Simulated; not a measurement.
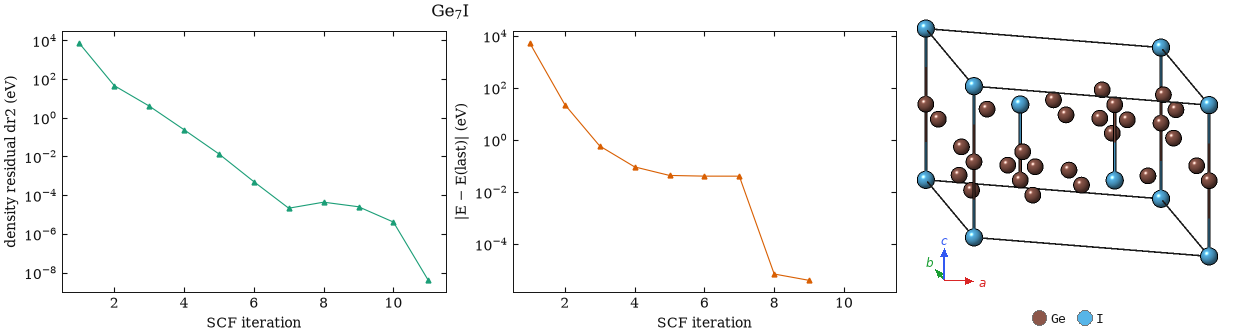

Beside the plot: the structure in its conventional cell.

The plot shows the SCF iterations of a calculation: density residual dr2, distance of the Harris–Foulkes energy from its last value. Energy differences below 3 × 10⁻⁶ eV aren't drawn. The starting density is a sum of atomic densities corrected by a trained network.

Ge7I (8 atoms in the cell), run with an electronic-structure code.

```
crystal:
  lattice:
    - [5.2284956238, 3.0186733559, 2.1829177796]
    - [-5.2284956238, 3.0186733559, 2.1829177796]
    - [0.0, -6.0373467118, 2.1829177796]
  atoms:
    - { symbol: Ge, position: [0.2397130821, 0.7602869179, 0.5] }
    - { symbol: Ge, position: [0.5, 0.2397130821, 0.7602869179] }
    - { symbol: Ge, position: [0.7602869179, 0.5, 0.2397130821] }
    - { symbol: Ge, position: [0.7602869179, 0.2397130821, 0.5] }
    - { symbol: Ge, position: [0.5, 0.7602869179, 0.2397130821] }
    - { symbol: Ge, position: [0.2397130821, 0.5, 0.7602869179] }
    - { symbol: Ge, position: [0.5, 0.5, 0.5] }
    - { symbol: I, position: [0.0, 0.0, 0.0] }
basis:
  ecutwfc: "50 eV"
kpoints:
  mp_grid: { grid: [6, 6, 6] }
hamiltonian:
  xc: pbe
scf:
  occupations: { method: gaussian, width: 0.1 }
  max_iter: 75
output:
  forces: true
  eigenvalues: true
  stress: true
```

Launched with:
```bash
dft run input.yaml --threads 1 --pin off --max-ram 2560MiB --backend cpu --events-out ev --progress --plain --runs-dir out
```

### Was self-consistency reached?

It converged, after 11 iterations. The residual comes down, with one marked jump up, by a factor of about 2, at step 8.

### What is the residual at the start and at the end?

It starts near 7 × 10³ and ends near 4 × 10⁻⁹ eV.

### Is anything amiss with this input?

The input holds a fault (a cutoff far too low). The SCF closed all the same, which doesn't make the results meaningful for the real system.

Timing: the run behind this (8 atoms in its input) took 4.6 s (wall time) on one thread of Arm Neoverse V1, with a peak memory of 0.3 GiB. The host was shared, so the time is rough. The program was a development build.
